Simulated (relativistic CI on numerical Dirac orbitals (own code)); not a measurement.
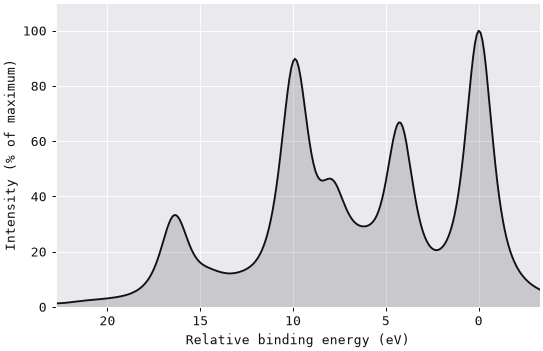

3s photoemission of nominal Cr²⁺ (d⁴) with U_dd = 5.7, U_pd = 6.7, 10Dq = 0.55 (ligand 0.9), V(eg) = 1.8, V(t2g) = −0.95 eV, final-state hopping scaled by 0.9. Charge-transfer multiplet model of a cubic metal–ligand cluster, up to 2 ligand holes (L), atomic integrals computed for Dirac–Coulomb–Breit ions and scaled by 0.8, 300 K, Voigt broadening (Lorentzian 1.4 eV, Gaussian 0.8 eV). Energies are counted from the highest peak in the lower part of the range.

**Estimate the charge-transfer energy Δ and the make-up of the ground state.**

Δ = 5.2 eV, close to U_dd. The ground state is 72 % d⁴, 26 % d⁵L and 1 % d⁶L², with 4.29 d electrons and S = 2.00. The main maxima lie at 0.0 eV (100), 4.3 eV (67), 8.0 eV (46), 9.9 eV (90) and 16.4 eV (33), heights in % of the largest.

Note: exchange splitting of an s hole is too large without intra-shell correlation.
